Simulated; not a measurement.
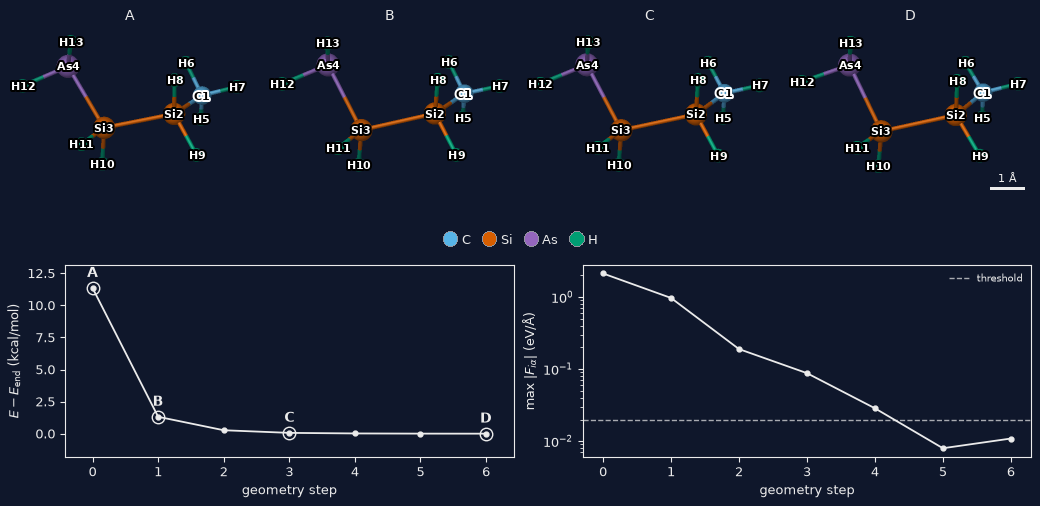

Frames of a relaxation of CH9AsSi2, marked on the history of the run. A ball-and-stick model, seen at a tilt.

The run was meant to prepare an end point of a later path (hydrogen shift) calculation, from a guessed geometry; whether the relaxed structure still is that end point isn't judged here.

These are results of RKS revPBE-D4/def2-SVP, not measurements.

Input file:
```yaml
crystal:
  periodic: [false, false, false]
  atoms:
    - { symbol: C, position_ang: [-1.3809, 0.4131, 1.4661] }
    - { symbol: Si, position_ang: [-0.6993, -0.9681, 0.4953] }
    - { symbol: Si, position_ang: [1.2368, -0.3392, -0.3719] }
    - { symbol: As, position_ang: [1.0237, 1.5058, -1.7432] }
    - { symbol: H, position_ang: [-0.7378, 0.7387, 2.2565] }
    - { symbol: H, position_ang: [-1.5782, 1.3384, 0.7739] }
    - { symbol: H, position_ang: [-2.3789, 0.1531, 1.8858] }
    - { symbol: H, position_ang: [-1.5665, -1.3227, -0.6032] }
    - { symbol: H, position_ang: [-0.4952, -2.0963, 1.4354] }
    - { symbol: H, position_ang: [2.1882, 0.0214, 0.7571] }
    - { symbol: H, position_ang: [1.8294, -1.4489, -1.1168] }
    - { symbol: H, position_ang: [2.3784, 1.3252, -2.3756] }
    - { symbol: H, position_ang: [0.2008, 0.6448, -2.8444] }
basis:
  gaussian: { orbitals: def2-SVP }
hamiltonian:
  xc: revpbe
  dispersion: d4
relax:
  f_tol: 0.02
  max_steps: 50
output:
  orbitals: {}
```

Launched with:
```bash
dft run input.yaml --threads 2 --pin off --max-ram 3072MiB --backend cpu --events-out ev --progress --plain --runs-dir out
```

Describe the path.

The largest move after the best rigid fit is that of H11, 0.18 Å. Largest moves by element: H 0.18 Å, Si 0.14 Å, C 0.10 Å, As 0.08 Å. Some distances before and after: Si2–Si3 2.213 → 2.354 Å, Si3–As4 2.309 → 2.405 Å, C1–Si2 1.821 → 1.901 Å, As4–H13 1.622 → 1.543 Å. Among the angles between lasting bonds that change: Si2–Si3–As4 112.3° → 106.5°, H12–As4–H13 96.2° → 91.7°, H8–Si2–H9 112.2° → 107.8°. The energy falls by 11.4 kcal/mol in 6 geometry steps. The largest force component goes from 2.1 to 0.011 eV/Å. The run took 40 s on 2 threads of Intel(R) Xeon(R) Processor @ 2.50GHz (Skylake/Cascade Lake) (shared host), peak memory 0.19 GiB. From step 0 to 1: H11 moves most (0.17 Å), energy −10.0 kcal/mol. From step 1 to 3: H12 moves most (0.08 Å), energy −1.25 kcal/mol. From step 3 to 6: H12 moves most (0.09 Å), energy −0.06 kcal/mol.

| step | E − E(0), kcal/mol | largest force component, eV/Å |
| --- | --- | --- |
| 0 | 0.00 | 2.1289 |
| 1 | -10.03 | 0.9740 |
| 2 | -11.08 | 0.1901 |
| 3 | -11.29 | 0.0880 |
| 4 | -11.33 | 0.0286 |
| 5 | -11.35 | 0.0080 |
| 6 | -11.35 | 0.0109 |
